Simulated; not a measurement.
# Zr/AlN/Zr, plane by plane

A film of AlN between Zr on both sides, with empty space beyond the electrodes. The atoms were relaxed with PBE.

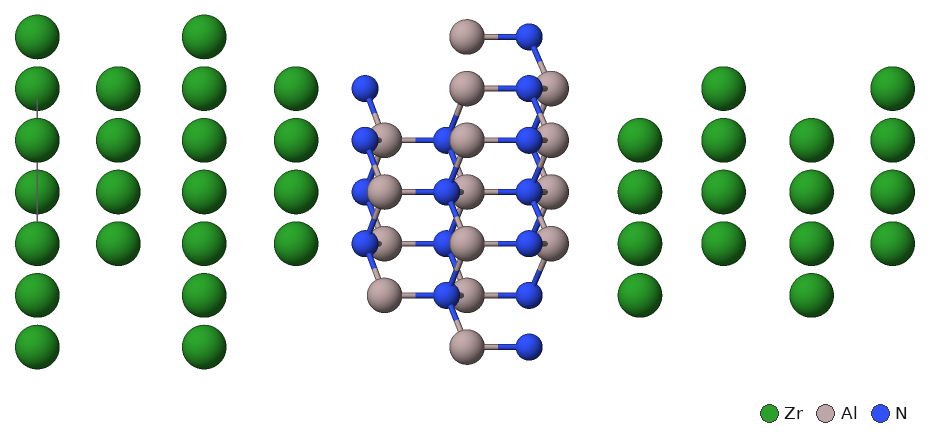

AlN has the zinc-blende structure here. Left to right the picture shows four planes of Zr, six planes that each hold Al or N, and four planes of Zr. From its first to its last plane the AlN film measures 5.71 Å. Next to it the electrodes' nearest planes stand 2.11 Å away on the left and 2.72 Å on the right. To share one net in the plane, the materials are stretched (+) or compressed (−) along the interface: Zr by −1.8 % and AlN by +1.9 %.

| plane | atoms | distance to the next (Å) |
| --- | --- | --- |
| 1 | 1 Zr | 2.48 |
| 2 | 1 Zr | 2.64 |
| 3 | 1 Zr | 2.82 |
| 4 | 1 Zr | 2.11 |
| 5 | 1 N | 0.60 |
| 6 | 1 Al | 1.90 |
| 7 | 1 N | 0.63 |
| 8 | 1 Al | 1.90 |
| 9 | 1 N | 0.68 |
| 10 | 1 Al | 2.72 |
| 11 | 1 Zr | 2.57 |
| 12 | 1 Zr | 2.70 |
| 13 | 1 Zr | 2.49 |
| 14 | 1 Zr |  |

Measured cost: 26 s on 4 threads of Arm Neoverse V2, shared host (relaxation of atoms, PBE, Zr8Al3N3, 14 atoms, k-mesh 8×8×1, cutoff 420 eV).
